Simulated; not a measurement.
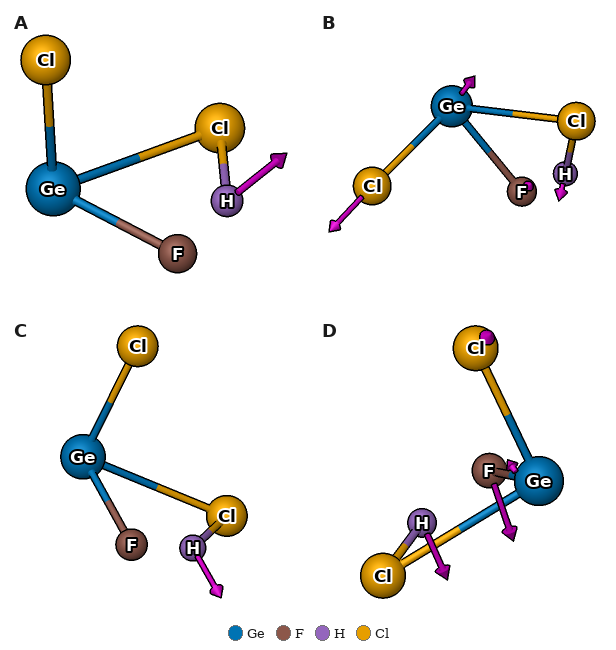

4 normal modes of one molecule or complex, as arrows. Harmonic vibrations computed with RKS PBE0-D4/def2-TZVP at a stationary point of the same level. It is a saddle point of order 1.

### Match the panels to the wavenumbers 172 cm⁻¹, 403 cm⁻¹, 751 cm⁻¹, 1470 cm⁻¹.

A: 751 cm⁻¹
B: 403 cm⁻¹
C: 1470 cm⁻¹
D: 172 cm⁻¹

The PBE0-D4/def2-TZVP vibrational analysis behind this (5 atoms in its input) took 47 s of wall time on 4 threads (processor not recorded). The program was a development build.
